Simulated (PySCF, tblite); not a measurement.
**C₅H₁₀BrFSi₂: geometry, infrared bands and NMR shifts**

What infrared bands and NMR shifts should C₅H₁₀BrFSi₂ (`FC1=C([SiH2][C@@H](Br)C[SiH3])C1`) show?

The runs use tblite 0.8.0 and PySCF 2.14.0, with density-fitted response routines of our own; the level of theory stands in each step. All values are computed, except where a source is named. Atoms count from 0, in the outputs and in this text.

### Step 1. The molecule as given

19 atoms, charge 0, multiplicity 1; geometry from: force field or distance geometry start.

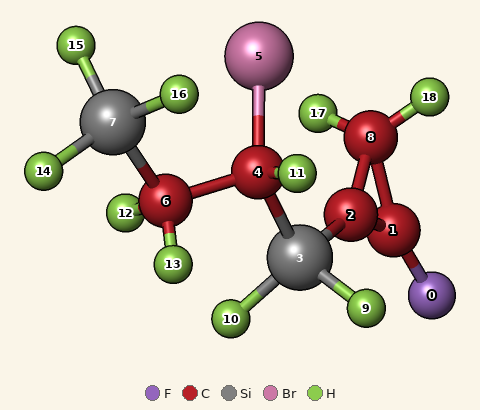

As it starts; fluorine purple, carbon red, silicon grey, bromine pink, hydrogen green, atoms numbered.

### Step 2. Optimising the geometry with GFN2-xTB

What the job is given:

```
{"job": {"kind": "relax", "xc": "GFN2-xTB", "basis": "xTB"}, "charge": 0, "multiplicity": 1}
F      4.768900    -0.810600    -0.387400
C      3.637300    -0.016500    -0.330500
C      2.337400    -0.033000    -0.125100
Si     0.809900    -1.008200     0.205400
C     -0.703100     0.018100     0.474700
Br    -0.470700     1.881300     0.092300
C     -1.794800    -0.604700    -0.399400
Si    -3.390600     0.306500    -0.265100
C      2.955200     1.297800    -0.381700
H      1.022400    -1.804100     1.430700
H      0.656900    -1.948300    -0.918700
H     -1.036300    -0.106000     1.521100
H     -1.463100    -0.688900    -1.438000
H     -1.928700    -1.634600    -0.023400
H     -4.467900    -0.650300    -0.651400
H     -3.452300     1.521400    -1.078200
H     -3.599600     0.645500     1.165100
H      2.881600     1.697100    -1.404600
H      3.227800     1.946700     0.481700
```

The run is started by

```sh
$ OMP_NUM_THREADS=1 python probes_run.py task.json out
```

The driver reads the jobs from task.json and runs them one after another.

The program printed:

```text
step      E/eV     max force
  0    -760.60185    2.202
  1    -760.86586    1.553
  2    -760.96988    1.712
  3    -761.01712    1.142
  4    -761.04553    0.393
  5    -761.06593    0.426
  6    -761.07840    0.366
  7    -761.08654    0.208
  8    -761.09249    0.210
  9    -761.09885    0.288
 10    -761.10498    0.256
 11    -761.11050    0.195
 12    -761.11512    0.196
 13    -761.11951    0.275
 14    -761.12354    0.260
 15    -761.12613    0.125
 16    -761.12741    0.097
 17    -761.12824    0.090
 18    -761.12913    0.116
 19    -761.13010    0.105
 20    -761.13093    0.078
 21    -761.13150    0.044
 22    -761.13199    0.057
 23    -761.13254    0.079
 24    -761.13315    0.099
 25    -761.13370    0.080
 26    -761.13411    0.045
 27    -761.13447    0.043
 28    -761.13488    0.074
 29    -761.13540    0.093
 30    -761.13599    0.079
 31    -761.13654    0.056
 32    -761.13700    0.056
 33    -761.13748    0.072
 34    -761.13810    0.087
 35    -761.13895    0.095
 36    -761.13997    0.085
 37    -761.14095    0.081
 38    -761.14177    0.080
 39    -761.14241    0.066
 40    -761.14296    0.057
 41    -761.14342    0.047
 42    -761.14379    0.045
 43    -761.14415    0.045
 44    -761.14455    0.055
 45    -761.14498    0.048
 46    -761.14534    0.044
 47    -761.14562    0.043
 48    -761.14584    0.039
 49    -761.14608    0.047
 50    -761.14637    0.046
 51    -761.14667    0.060
 52    -761.14696    0.058
 53    -761.14727    0.047
 54    -761.14765    0.054
 55    -761.14809    0.048
 56    -761.14854    0.064
 57    -761.14896    0.072
 58    -761.14947    0.070
 59    -761.15032    0.082
 60    -761.15177    0.114
 61    -761.15378    0.107
 62    -761.15585    0.113
 63    -761.15785    0.135
 64    -761.15895    0.190
 65    -761.16275    0.217
 66    -761.16792    0.244
 67    -761.18088    0.323
 68    -761.18899    0.176
 69    -761.19343    0.361
 70    -761.20213    0.155
 71    -761.20773    0.134
 72    -761.21395    0.119
 73    -761.21720    0.106
 74    -761.21934    0.083
 75    -761.22084    0.094
 76    -761.22230    0.085
 77    -761.22345    0.072
 78    -761.22437    0.065
 79    -761.22517    0.057
 80    -761.22588    0.061
 81    -761.22647    0.049
 82    -761.22692    0.044
 83    -761.22727    0.044
 84    -761.22765    0.050
 85    -761.22814    0.049
 86    -761.22861    0.049
 87    -761.22899    0.039
 88    -761.22930    0.039
 89    -761.22958    0.037
 90    -761.22987    0.033
 91    -761.23016    0.036
 92    -761.23043    0.036
 93    -761.23068    0.036
 94    -761.23094    0.042
 95    -761.23121    0.043
 96    -761.23147    0.037
 97    -761.23168    0.034
 98    -761.23183    0.038
 99    -761.23195    0.024
100    -761.23205    0.022
101    -761.23213    0.021
102    -761.23222    0.030
103    -761.23233    0.029
104    -761.23243    0.021
105    -761.23251    0.021
106    -761.23257    0.024
107    -761.23262    0.029
108    -761.23269    0.022
109    -761.23280    0.020
110    -761.23297    0.027
111    -761.23311    0.031
112    -761.23328    0.030
113    -761.23346    0.027
114    -761.23366    0.030
115    -761.23386    0.036
116    -761.23411    0.044
117    -761.23445    0.047
118    -761.23493    0.054
119    -761.23551    0.053
120    -761.23603    0.044
121    -761.23636    0.035
122    -761.23649    0.031
123    -761.23662    0.035
124    -761.23672    0.024
125    -761.23689    0.022
126    -761.23695    0.022
127    -761.23707    0.021
128    -761.23718    0.019
129    -761.23731    0.019
130    -761.23742    0.016
131    -761.23750    0.015
132    -761.23757    0.015
133    -761.23765    0.017
134    -761.23775    0.023
135    -761.23787    0.022
136    -761.23801    0.022
137    -761.23817    0.023
138    -761.23830    0.022
139    -761.23845    0.024
140    -761.23859    0.024
141    -761.23872    0.027
142    -761.23882    0.025
143    -761.23890    0.017
144    -761.23898    0.018
145    -761.23905    0.020
146    -761.23913    0.017
147    -761.23921    0.018
148    -761.23933    0.021
149    -761.23942    0.027
150    -761.23955    0.021
151    -761.23965    0.018
152    -761.23976    0.023
153    -761.23985    0.022
154    -761.23992    0.029
155    -761.24000    0.019
156    -761.24008    0.015
157    -761.24017    0.019
158    -761.24021    0.017
159    -761.24027    0.015
160    -761.24031    0.015
161    -761.24038    0.025
162    -761.24048    0.032
163    -761.24062    0.032
164    -761.24077    0.030
165    -761.24090    0.037
166    -761.24101    0.034
167    -761.24109    0.024
168    -761.24117    0.019
169    -761.24123    0.018
170    -761.24128    0.017
171    -761.24132    0.017
172    -761.24134    0.014
173    -761.24136    0.011
174    -761.24138    0.009
```

Along the way: (not every step is listed)

```csv
step,energy from step 0 (eV),largest force (eV/Å)
0,0.0000,2.2019
1,-0.2640,1.5525
2,-0.3680,1.7117
3,-0.4153,1.1416
4,-0.4437,0.3928
5,-0.4641,0.4259
6,-0.4765,0.3655
7,-0.4847,0.2079
8,-0.4906,0.2103
24,-0.5313,0.0993
40,-0.5411,0.0575
56,-0.5467,0.0637
72,-0.6121,0.1187
88,-0.6274,0.0390
104,-0.6306,0.0212
120,-0.6342,0.0437
136,-0.6362,0.0216
152,-0.6379,0.0232
168,-0.6393,0.0188
169,-0.6394,0.0181
170,-0.6394,0.0173
171,-0.6395,0.0167
172,-0.6395,0.0136
173,-0.6395,0.0107
174,-0.6395,0.0092
```

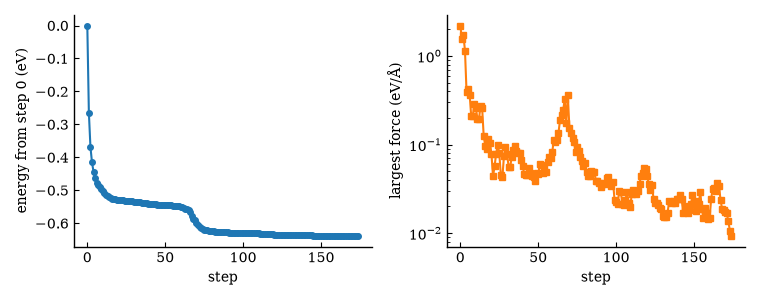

Energy and force, step by step.

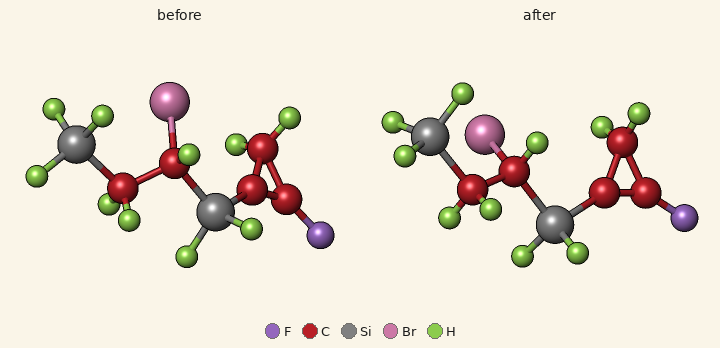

The geometry before (left) and after (right).

Distances of close pairs at the start and the end, largest changes first:

| bond | before (Å) | after (Å) | change (Å) |
| --- | --- | --- | --- |
| C6–Si7 | 1.843 | 1.912 | +0.070 |
| F0–C1 | 1.384 | 1.317 | -0.067 |
| Si3–C4 | 1.848 | 1.915 | +0.067 |
| C4–Br5 | 1.916 | 1.976 | +0.060 |
| C2–C8 | 1.489 | 1.547 | +0.057 |
| C8–H18 | 1.114 | 1.084 | -0.030 |
| Si7–H14 | 1.492 | 1.463 | -0.029 |
| Si7–H16 | 1.485 | 1.465 | -0.020 |

The next job starts from the end point, and lists it.

### Step 3. Harmonic vibrations with GFN2-xTB

What the job is given:

```
{"job": {"kind": "ir", "xc": "GFN2-xTB", "basis": "xTB"}, "charge": 0, "multiplicity": 1}
F      4.900857    -0.481363     0.122502
C      3.691153     0.034035     0.056240
C      2.408602    -0.138527    -0.076365
Si     0.913453    -1.200067    -0.353721
C     -0.595680    -0.056419    -0.070811
Br    -0.466686     1.387036    -1.413892
C     -1.935063    -0.755024    -0.187241
Si    -3.438556     0.408818     0.015090
C      2.942924     1.300868     0.111021
H      0.858601    -2.292937     0.622676
H      0.862282    -1.684414    -1.734098
H     -0.532112     0.473646     0.880681
H     -1.994009    -1.270585    -1.148600
H     -1.959508    -1.534148     0.579589
H     -4.588319    -0.427863     0.359433
H     -3.684269     1.133616    -1.226904
H     -3.139190     1.337518     1.107251
H      2.952284     1.974989    -0.737156
H      2.793433     1.800068     1.061980
```

The program printed:

```text
mode    cm-1     km/mol
  1      -3.1      1.24
  2      29.6      0.11
  3      44.8      1.06
  4      49.5      0.35
  5     120.9      0.47
  6     132.2      0.69
  7     137.4      0.15
  8     176.2      3.43
  9     186.2      1.89
 10     258.8      0.95
 11     308.0      5.88
 12     349.9      2.88
 13     400.5     20.72
 14     447.3     17.96
 15     511.7     16.86
 16     527.8    100.58
 17     548.4     54.89
 18     563.5     11.24
 19     595.2     48.87
 20     696.2    347.07
 21     729.8      2.35
 22     740.1    192.57
 23     760.5     64.18
 24     763.2     41.12
 25     769.4    279.46
 26     785.4    147.10
 27     795.6    351.79
 28     806.9     97.55
 29     968.9      2.05
 30    1035.4     24.97
 31    1037.1      9.25
 32    1064.5      7.42
 33    1123.5     34.22
 34    1132.1     71.26
 35    1146.8     33.96
 36    1229.2     12.70
 37    1251.6     69.59
 38    1300.3     10.58
 39    1476.9      1.86
 40    1478.6      2.17
 41    1931.0    461.16
 42    2245.9    323.18
 43    2262.1    188.50
 44    2273.6    194.64
 45    2275.8    432.63
 46    2314.9    231.86
 47    2946.6     24.03
 48    2954.1     37.81
 49    2969.1     19.08
 50    3017.9     30.51
 51    3035.4     23.65
```

The strongest bands and the atoms that carry them (share of the mass-weighted mode):

```csv
cm⁻¹,km/mol,atoms
696,347.1,"H10 28 %, H9 24 %, F0 14 %, Si3 11 %"
769,279.5,"C4 20 %, H16 19 %, H15 14 %, H9 12 %"
796,351.8,"H15 42 %, H14 28 %, H16 17 %"
1931,461.2,"C1 54 %, C2 41 %"
2246,323.2,H9 93 %
2274,194.6,H10 89 %
2276,432.6,H14 92 %
2315,231.9,H15 97 %
```

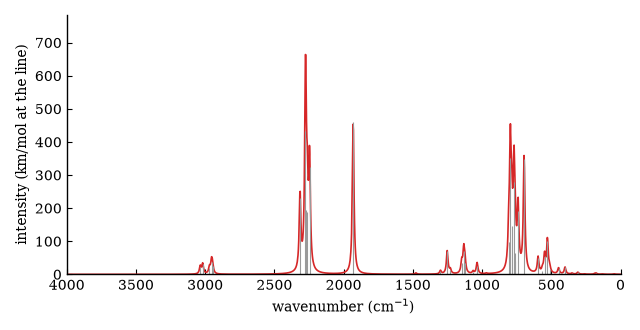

The infrared spectrum from these modes, unscaled. Lines are broadened to a width of 14 cm⁻¹ (Lorentzian).

### Step 4. Shielding tensors: PBE0/pcSseg-1

Settings changed since step 3:

```diff
@@ -1,2 +1,2 @@
-{"job": {"kind": "ir", "xc": "GFN2-xTB", "basis": "xTB"}, "charge": 0, "multiplicity": 1}
+{"job": {"kind": "nmr", "xc": "PBE0", "basis": "pcSseg-1"}, "charge": 0, "multiplicity": 1}
 F      4.900857    -0.481363     0.122502
```

With the program's defaults for keys left out, this is: GIAO PBE0/pcSseg-1 NMR shielding, non-relativistic, gas phase.

The program printed:

```text
coarse grid: 76080 points
cycle   1  E = -3448.1673036500  dE = -2.117e-01  |g| = 8.389e-01  |ddm| = 4.070e+00
cycle   2  E = -3448.1380047027  dE =  2.930e-02  |g| = 7.184e-01  |ddm| = 8.415e-01
cycle   3  E = -3448.2105585969  dE = -7.255e-02  |g| = 2.763e-01  |ddm| = 6.270e-01
cycle   4  E = -3448.2271692864  dE = -1.661e-02  |g| = 9.014e-02  |ddm| = 2.712e-01
cycle   5  E = -3448.2289243515  dE = -1.755e-03  |g| = 2.084e-02  |ddm| = 8.635e-02
cycle   6  E = -3448.2289918668  dE = -6.752e-05  |g| = 4.489e-03  |ddm| = 1.825e-02
cycle   7  E = -3448.2289956016  dE = -3.735e-06  |g| = 1.501e-03  |ddm| = 4.900e-03
final grid: 158296 points
cycle   8  E = -3448.2289161588  dE =  3.582e-07  |g| = 2.116e-03  |ddm| = 3.585e-03
cycle   9  E = -3448.2289151635  dE =  9.953e-07  |g| = 3.122e-03  |ddm| = 3.964e-03
cycle  10  E = -3448.2289170699  dE = -1.906e-06  |g| = 2.058e-04  |ddm| = 2.397e-03
cycle  11  E = -3448.2289170789  dE = -8.953e-09  |g| = 2.705e-05  |ddm| = 1.946e-04
cycle  12  E = -3448.2289170790  dE = -1.110e-10  |g| = 9.214e-06  |ddm| = 2.809e-05
converged SCF energy = -3448.2289170790

GIAO shielding tensors (ppm)
atom      isotropic    diamagn.    paramagn.     s11        s22        s33       span
  0 F      292.679     469.659    -176.980    134.617    241.996    501.424    366.807
  1 C        6.817     267.621    -260.804   -148.427     53.455    115.422    263.849
  2 C      110.340     253.554    -143.214     12.040    145.124    173.856    161.816
  3 Si     399.157     880.546    -481.390    364.222    377.326    455.922     91.700
  4 C      136.190     253.612    -117.421     97.021    142.244    169.305     72.284
  5 Br    2230.774    3126.151    -895.378   1776.746   2025.360   2890.214   1113.468
  6 C      168.095     250.420     -82.325    148.916    162.746    192.622     43.706
  7 Si     418.448     878.655    -460.207    379.638    416.019    459.686     80.048
  8 C      162.492     246.453     -83.961    123.189    156.521    207.766     84.576
  9 H       26.940      29.508      -2.568     22.601     25.844     32.375      9.774
 10 H       27.201      29.475      -2.274     23.823     26.351     31.430      7.607
 11 H       27.867      34.623      -6.756     23.749     26.542     33.311      9.562
 12 H       30.232      30.812      -0.580     26.040     29.693     34.964      8.924
 13 H       30.392      30.945      -0.553     23.747     29.003     38.427     14.680
 14 H       27.784      27.704       0.080     24.116     25.223     34.013      9.897
 15 H       27.190      28.720      -1.530     22.678     27.227     31.664      8.986
 16 H       27.850      28.663      -0.814     24.202     26.600     32.748      8.546
 17 H       29.508      29.320       0.188     25.348     27.725     35.451     10.103
 18 H       29.682      29.895      -0.213     25.974     26.332     36.741     10.767
```

Wall time 68 s (1 thread of Intel Xeon Platinum 8488C, shared host); peak memory 1.2 GiB.

Shifts follow as δ = σ(reference) − σ, with reference shieldings (ppm) from runs at the same level and on the same kind of geometry: 1H TMS 31.72, 13C TMS 186.9, 29Si TMS 349.2, 19F CFCl3 170.9, 79Br HBr 2622. The references are single molecules in the gas phase, so shifts against H2O, NH3, PH3, H3PO4 or CFCl3 are not on the usual liquid scales and can be off by tens of ppm. Atoms listed in one row are averaged.

| atoms | environment | σ (ppm) | δ (ppm) | δ scaled to CDCl3 |
| --- | --- | --- | --- | --- |
| C1 | fully substituted alkene carbon | 6.8 | 180.1 | 173.9 |
| C2 | fully substituted alkene carbon | 110.3 | 76.6 | 72.8 |
| C4 | sp3 CH bonded to Br and Si | 136.2 | 50.7 | 32.8 |
| C8 | three-membered-ring carbon | 162.5 | 24.4 | 21.9 |
| C6 | sp3 CH2 bonded to Si | 168.1 | 18.8 | 16.5 |
| H9 | hydrogen on a silicon bonded to 2 C | 26.94 | 4.78 | – |
| H10 | hydrogen on a silicon bonded to 2 C | 27.20 | 4.52 | – |
| H14, H15, H16 | hydrogen on a silicon bonded to C | 27.61 | 4.11 | – |
| H11 | hydrogen on an sp3 CH bonded to Br and Si | 27.87 | 3.85 | 3.73 |
| H17 | hydrogen on a three-membered-ring carbon | 29.51 | 2.21 | 2.19 |
| H18 | hydrogen on a three-membered-ring carbon | 29.68 | 2.03 | 2.02 |
| H12 | hydrogen on an sp3 CH2 bonded to Si | 30.23 | 1.48 | 1.51 |
| H13 | hydrogen on an sp3 CH2 bonded to Si | 30.39 | 1.32 | 1.35 |
| F0 | vinylic fluorine | 292.7 | -121.7 | – |
| Si3 | silicon bonded to 2 C, 2 H | 399.2 | -50.0 | – |
| Si7 | silicon bonded to C, 3 H | 418.4 | -69.3 | – |
| Br5 | bromine bonded to C | 2231 | 391 | – |

The scaled column applies a straight-line fit of computed shieldings to shifts measured in CDCl3, with any fitted terms for Cl, Br or S neighbours, and one for carbons that bear F (root-mean-square error 0.16 ppm for H, 1.9 ppm for C).

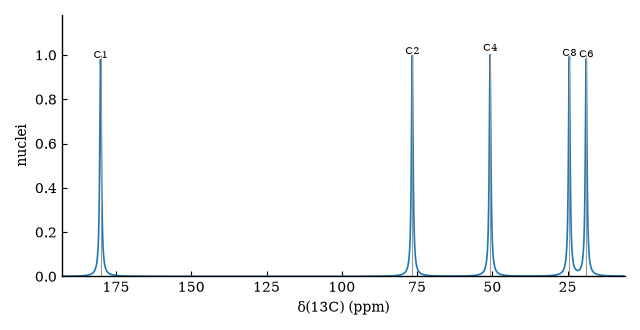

13C lines at the computed shifts, without couplings. Lines are broadened to a width of 0.65 ppm (Lorentzian).

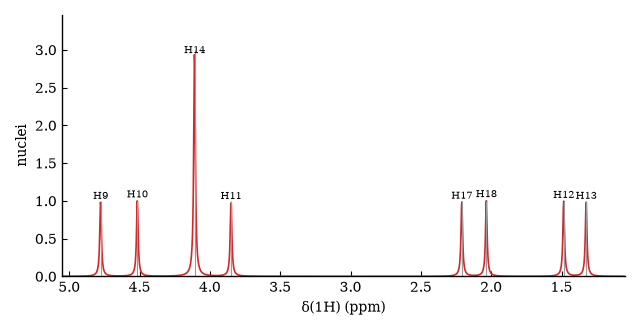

1H lines at the computed shifts, without couplings. Lines are broadened to a width of 0.01 ppm (Lorentzian).

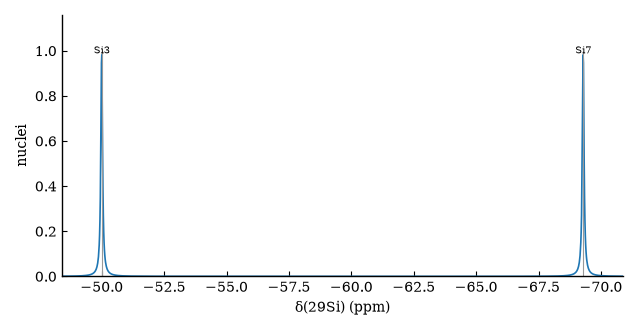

29Si lines at the computed shifts, without couplings. Lines are broadened to a width of 0.08 ppm (Lorentzian).

The run also stored atomic charges by several schemes (e):

| atoms | Mulliken | IAO | Hirshfeld | ESP fit |
| --- | --- | --- | --- | --- |
| F0 | -0.22 | -0.22 | -0.05 | -0.16 |
| C1 | 0.27 | 0.31 | 0.09 | 0.39 |
| C2 | -0.44 | -0.36 | -0.13 | -0.28 |
| Si3 | 0.78 | 0.77 | 0.33 | 0.45 |
| C4 | -0.52 | -0.38 | -0.08 | -0.31 |
| Br5 | -0.15 | -0.08 | -0.01 | -0.07 |
| C6 | -0.46 | -0.53 | -0.16 | -0.38 |
| Si7 | 0.52 | 0.60 | 0.30 | 0.38 |
| C8 | -0.18 | -0.27 | -0.09 | -0.43 |

ESP fit charges:

F0 -0.16; C1 0.39; C2 -0.28; Si3 0.45; C4 -0.31; Br5 -0.07; C6 -0.38; Si7 0.38; C8 -0.43; H9 -0.09; H10 -0.07; H11 0.23; H12 0.16; H13 0.17; H14 -0.10; H15 -0.08; H16 -0.10; H17 0.16; H18 0.15

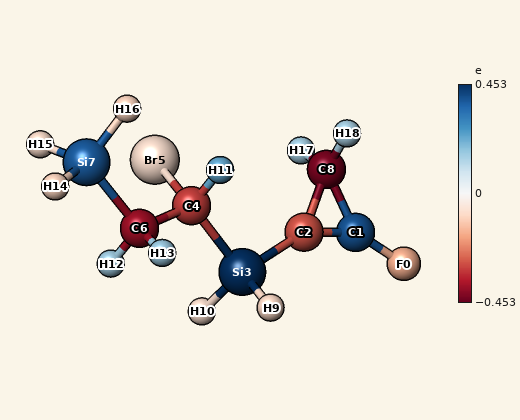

ESP fit charges, as colours on the atoms.

Mayer bond orders: F0–C1 1.04, C1–C2 1.74, C2–Si3 0.85, Si3–C4 0.81, C4–Br5 0.99, C4–C6 1.00, C6–Si7 0.88, C2–C8 0.81, C8–C1 1.05.

Ring of atoms C1, C2, C8: NICS(0) -30.7, NICS(1) -5.5, NICS(1)zz -9.6 ppm (means of both faces).

The fields below are evaluated on a grid from the run's orbitals.

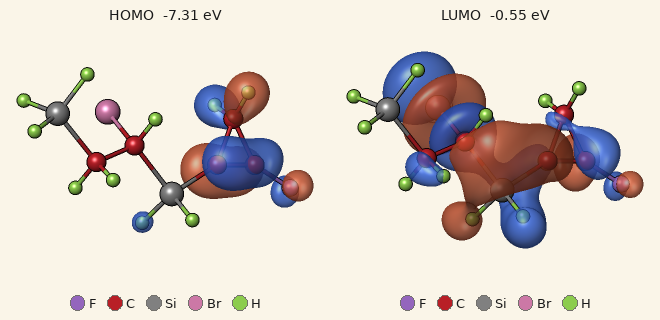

Frontier orbitals at PBE0/pcSseg-1; each surface holds 70 % of the orbital's density, blue and red mark the sign.

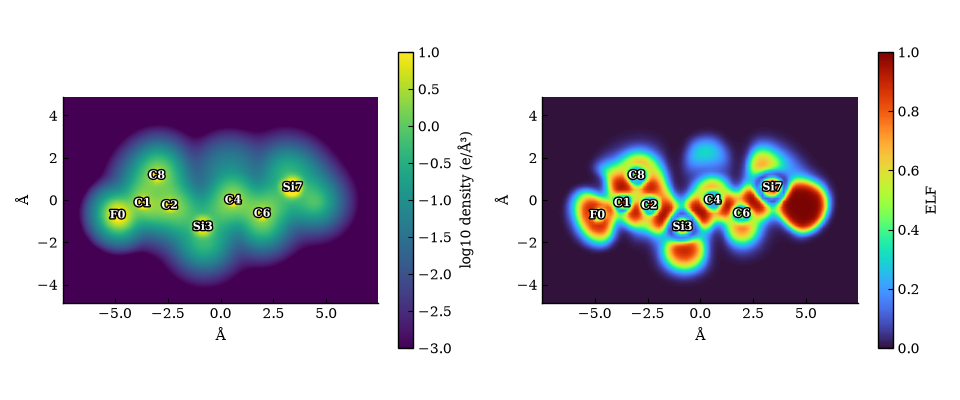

Density (left) and ELF (right) in a plane through or near 8 of the atoms.

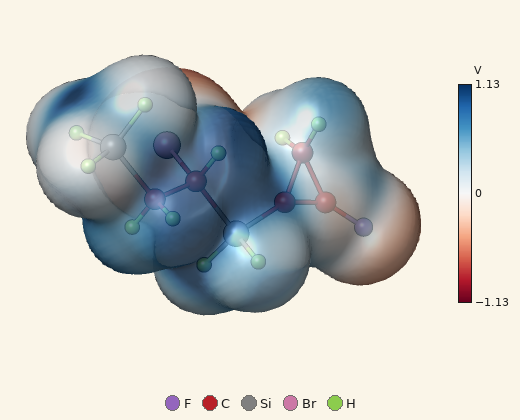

Electrostatic potential on the surface of density 0.002 e/bohr³; red is low, blue high. It runs from -0.57 V near Br5 to 1.13 V near H9.

### Step 5. What came out

| quantity | value |
| --- | --- |
| strongest single infrared mode (GFN2-xTB) | 1931 cm⁻¹, 461 km/mol |
| zero-point energy (GFN2-xTB) | 78.2 kcal/mol |
| 13C shifts against TMS (PBE0/pcSseg-1) | 180.1, 76.6, 50.7, 24.4, 18.8 ppm |
| 1H shifts against TMS (PBE0/pcSseg-1, means over atoms taken as alike) | 4.78, 4.52, 4.11, 3.85, 2.21, 2.03, 1.48, 1.32 ppm |
| 19F shifts against CFCl3 (PBE0/pcSseg-1) | -121.7 ppm |
| 29Si shifts against TMS (PBE0/pcSseg-1) | -50.0, -69.3 ppm |
| 79Br shifts against HBr (PBE0/pcSseg-1) | 391 ppm |
| surface potential, least and greatest | -0.57 V and 1.13 V |

What this shows: Relaxing lowered the energy by 0.640 eV in 174 steps; the close pair that moved most is C6–Si7, from 1.843 to 1.912 Å. The lowest mode is slightly imaginary (3i cm⁻¹), a soft motion within the noise of the Hessian, so the minimum is not strictly shown. The strongest single mode, at 1931 cm⁻¹, moves mainly C1 and C2. Unscaled tight-binding wavenumbers are off by several per cent, some by more. Its intensities can rank the bands wrongly. C4 stands next to heavy halogen, whose spin-orbit shielding this run leaves out, so the computed shift lies too far downfield, most of all for carbon beside Br or I. At PBE0/pcSseg-1: The largest span, 1113 ppm, is at Br5, where the paramagnetic term is -895 ppm. At PBE0/pcSseg-1, counted by nearest atom on the grid, the HOMO lies on C2 37 %; C1 25 %, the LUMO on Br5 26 %; C4 18 %. Spin-orbit coupling is left out, which matters for shieldings and couplings at and beside the heavy atoms.
